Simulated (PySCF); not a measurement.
```xyz
14

C    -0.1102   -2.0648    0.0031
C     0.1441   -0.8259   -0.2375
Si    1.8920   -0.0604    0.1408
C    -0.8756    0.1593   -0.7529
C    -1.4473    0.9717    0.3958
F    -0.4863    1.7306    0.9851
F    -2.3851    1.8460   -0.0486
H     0.4437   -2.9024    0.3618
H     2.8786   -1.0694   -0.2423
H     2.0335    1.1446   -0.6735
H     1.9503    0.2298    1.5695
H    -0.4246    0.8497   -1.4680
H    -1.7054   -0.3608   -1.2345
H    -1.9085    0.3515    1.1791
```

Geometry: GFN2-xTB.

These are results of UKS B3LYP, pcH-1 on C F H Si, non-relativistic, mean-field spin-orbit, GIAO in PySCF, not measurements.

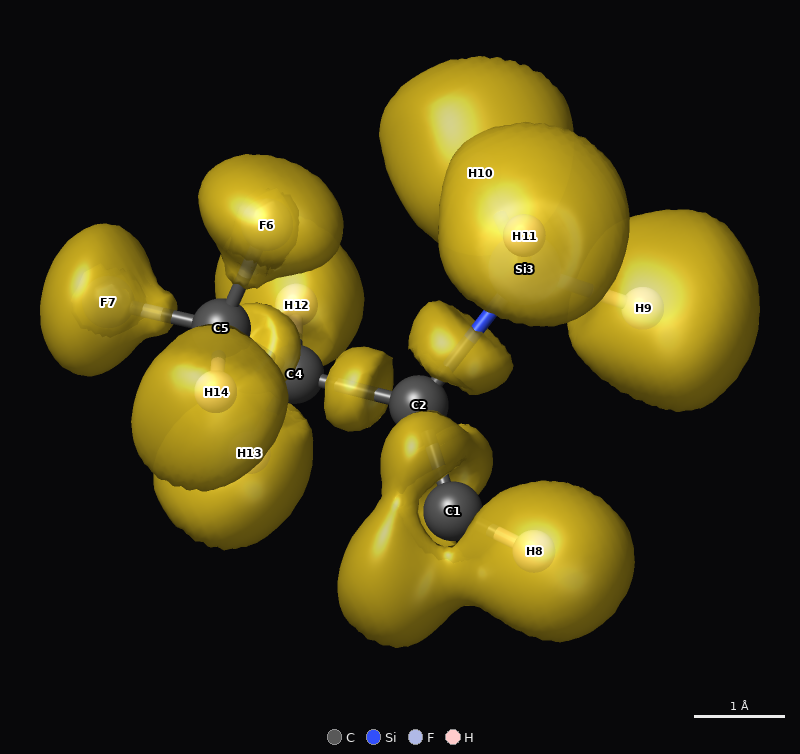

C$_{4}$H$_{7}$F$_{2}$Si (doublet). Isosurface of the ELF at 0.75 (yellow), seen across its widest extent. Core shells and regions of very low density are left out.

Question: What do the ELF domains correspond to?

Answer: At this value the surface marks out two regions between bonded C–C atoms (shared pairs), one region between bonded C–Si atoms (shared pairs), six regions around hydrogen nuclei, two regions on F in which the atom's valence shell and bonds are merged and one joined region spread over several atoms (C, H), in which their bonds and any lone pairs are merged.

Values along some short contacts:
C–C (1.29 Å): the ELF peaks at about 0.90 between the atoms (a multiple bond). C–F (1.36 Å): the ELF peaks at about 0.85 between the atoms, as expected for a polar covalent bond.

The PySCF run behind this (14 atoms in its input) took 64 s of wall time on one thread of Arm Neoverse V2, with a peak memory of 1 GiB. The host was shared, so the time is rough.
